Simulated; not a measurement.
# BSi+ (triplet): trial inputs and their diagnosis at distance Si1–B2 = 4.516 Å

2 inputs are run for BSi+ (triplet) as typed; the log has to tell whether the result can be used and what must change.

Method: the settings change from run to run; program: unnamed code, Gaussian basis.

17 further runs of the same task are left out: 1 for a known fault of the program, 13 that didn't finish, 3 set aside as unsound or not needed.

## (1) The system

The geometry derives from a PBE0/def2-TZVP stationary point (not a proven minimum). One bond is set to the value named and the two fragments are kept rigid.

2 atoms, charge 1, spin multiplicity 3.

Atoms are counted from 1 here; the program's logs count them from 0.

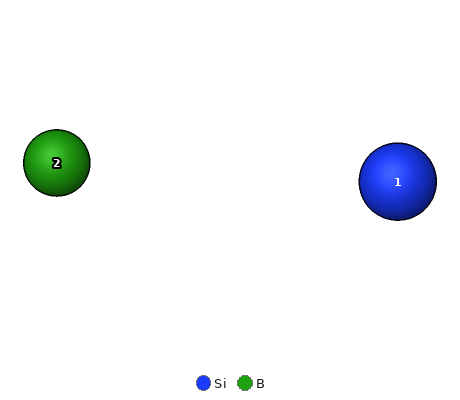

The structure; silicon blue, boron green; atoms are numbered from 1 in the order of the file.

## (2) Input 1

in.yaml

```yaml
crystal:
  periodic: [false, false, false]
  atoms:
    - {symbol: Si, position_ang: [0.000000, 0.000000, 0.000000]}
    - {symbol: B, position_ang: [0.000000, 0.000000, 4.516000]}
basis:
  gaussian: {orbitals: cc-pVDZ}
total_charge: 1
magnetization: {spin_polarized: false, initial_magnetization: 2}
correlation: {method: fic_mrcisd_q, electrons: valence, active_space: {window: {electrons: 4, orbitals: 4}, states: [{multiplicity: 3, weights: [1, 1]}], root: 5}}
scf: {lower_state_search: off}
```

Command:

```bash
dft run in.yaml --threads 1 --pin off --events-out ev --progress --plain --max-ram 2393MiB
```

The log of the run:

```text
Error: the active space averages no state 5, counted from zero
```

Run time: 0.03 s. Hardware: 1 thread of Arm Neoverse V1, shared host.

What is wrong: The run was refused. The root asked for lies beyond the states averaged. Fix: average more states or name a lower root.

## (3) Input 2

in.yaml

```yaml
crystal:
  periodic: [false, false, false]
  atoms:
    - {symbol: Si, position_ang: [0.000000, 0.000000, 0.000000]}
    - {symbol: B, position_ang: [0.000000, 0.000000, 4.516000]}
basis:
  gaussian: {orbitals: "6-31++G**"}
total_charge: 1
correlation: {method: fic_mrcisd_q, electrons: outside_noble_gas, active_space: {window: {electrons: 4, orbitals: 4}}}
magnetization: {spin_polarized: true, initial_magnetization: 2}
```

The command is unchanged.

The log of the run:

```text
Error: invalid value for `correlation.active_space`: it starts from restricted Hartree–Fock orbitals; set hamiltonian.xc: hf without magnetization.spin_polarized
```

Run time: 0.03 s. Hardware: 1 thread of Arm Neoverse V1, shared host.

What is wrong: The run was refused. An active space is asked on unrestricted orbitals. To mend it, drop spin_polarized: true.

## (4) How the runs ended

```csv
input,level,ended,cause,time
1,"MRCISD+Q(4,4)/cc-pVDZ",refused,the root asked for lies beyond the states averaged,0.03 s
2,"MRCISD+Q(4,4)/6-31++G**",refused,an active space is asked on unrestricted orbitals,0.03 s
```

2 refused.
